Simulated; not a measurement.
# Al₂ClH₇N₂O: what the fields show

```yaml
atoms:
  - { symbol: Al, position_ang: [-0.3453, -0.0454, 0.0291] }
  - { symbol: Cl, position_ang: [-0.7173, -1.1828, 1.8622] }
  - { symbol: N, position_ang: [1.3046, 0.8012, 0.0521] }
  - { symbol: H, position_ang: [2.0828, 0.1775, 0.2812] }
  - { symbol: H, position_ang: [1.5702, 1.3007, -0.7991] }
  - { symbol: N, position_ang: [-1.4069, -0.1076, -1.3601] }
  - { symbol: H, position_ang: [-2.3148, -0.5615, -1.3268] }
  - { symbol: H, position_ang: [-1.2843, 0.3689, -2.2460] }
  - { symbol: O, position_ang: [-0.4517, 2.0599, 2.0931] }
  - { symbol: Al, position_ang: [1.2516, 2.1837, 1.6316] }
  - { symbol: H, position_ang: [2.3138, 1.5034, 2.6221] }
  - { symbol: H, position_ang: [1.5814, 3.5430, 0.8575] }
  - { symbol: H, position_ang: [-0.6904, 1.2776, 2.6388] }
```

Not at a stationary point (largest force 1.7 eV/Å).

Method: RKS PBE0-D4/def2-SVP.

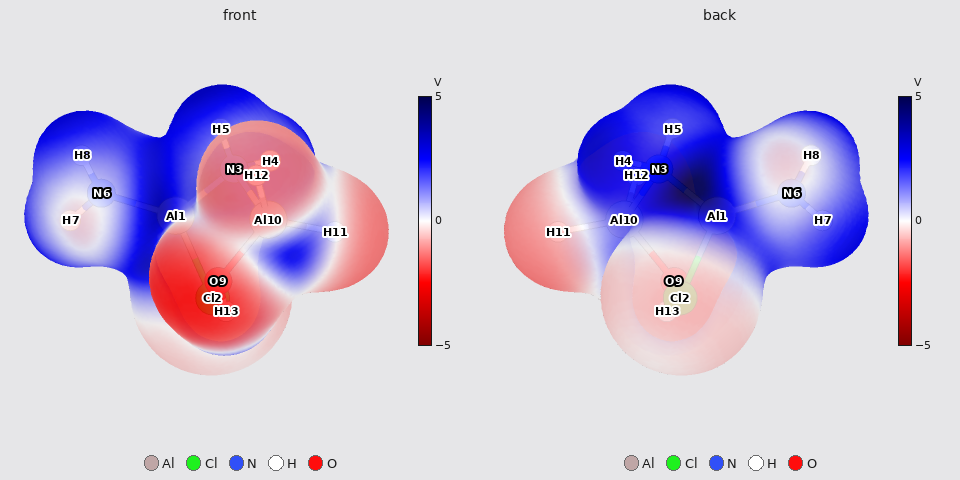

Figure 1. The electrostatic potential painted on the density surface at 0.004 e/bohr³, seen from the front and from behind; red is negative and blue positive.

Question: Describe the electrostatic potential map.

Answer: The most negative region (about −2.4 V) lies over O9, the most positive (about +4.6 V) over Al1. O9 is a likely acceptor of a hydrogen bond.

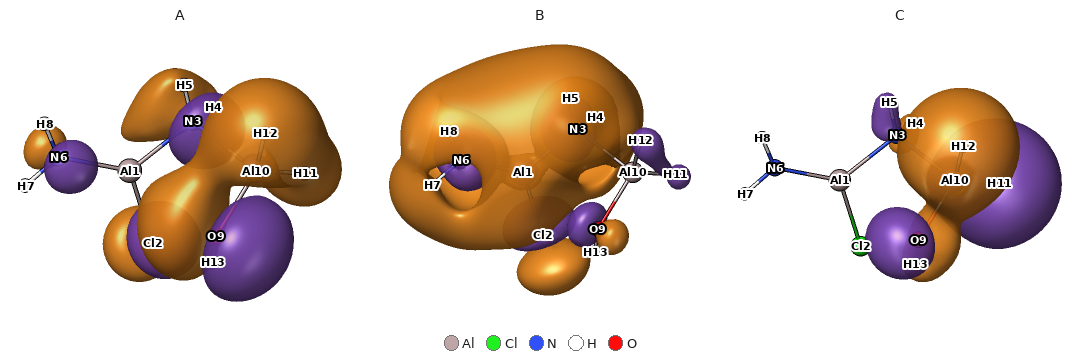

Figure 2. Three frontier orbitals at ±0.05 Å⁻³ᐟ² (orange and purple are the two phases), in no order.

Question: Which picture is the HOMO−1, the HOMO and the LUMO?

Answer: A is the HOMO−1 (−8.00 eV). By Hirshfeld shares it lies mainly on O9 (about 55 %), Al10 (about 15 %), H12 (about 10 %) and N3 (about 5 %). C is the HOMO (−7.28 eV). By Hirshfeld shares it lies mainly on H11 (about 35 %), Al10 (about 30 %), H12 (about 25 %) and O9 (about 10 %). B is the LUMO (−0.76 eV). It lies mainly on Al1 (about 45 %), Cl2 (about 10 %), N6 (about 10 %) and N3 (about 10 %).

Question: What is the HOMO–LUMO gap?

Answer: 6.52 eV between the orbital energies.

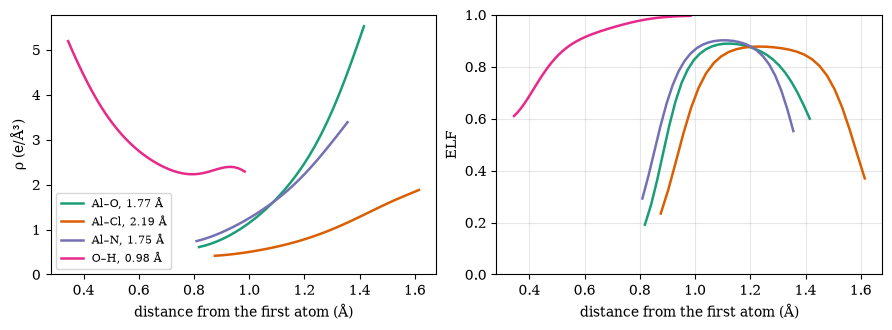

Figure 3. Total electron density and ELF along straight lines between neighbouring atoms. The curves leave out the atomic cores.

Question: Compare the contacts.

Answer: Al–O (1.77 Å): ρ is about 0.74 e/Å³ halfway; the ELF peaks at about 0.90 in the valence shell of O, 0.6 Å from its nucleus, and is about 0.45 at the midpoint.
Al–Cl (2.19 Å): ρ is about 0.61 e/Å³ halfway; the ELF peaks at about 0.90 in the valence shell of Cl, 1.0 Å from its nucleus, and is about 0.85 at the midpoint.
Al–N (1.75 Å): ρ is about 0.87 e/Å³ halfway; the ELF peaks at about 0.90 in the valence shell of N, 0.6 Å from its nucleus, and is about 0.55 at the midpoint.
O–H (0.98 Å): ρ is about 3.5 e/Å³ halfway; the ELF climbs to about 1 towards the hydrogen, as it does in any bond to H (an ordinary covalent bond to hydrogen).

The PBE0-D4/def2-SVP relaxation behind this (13 atoms in its input) took 1.8 min (wall time) on 4 threads of Arm Neoverse N1, with a peak memory of 0.35 GiB. The command was `dft run input.yaml --threads 4 --pin off --max-ram 5120MiB --backend cpu --events-out ev --progress --plain --runs-dir out`. The host was shared, so the time is rough. The program was a development build.
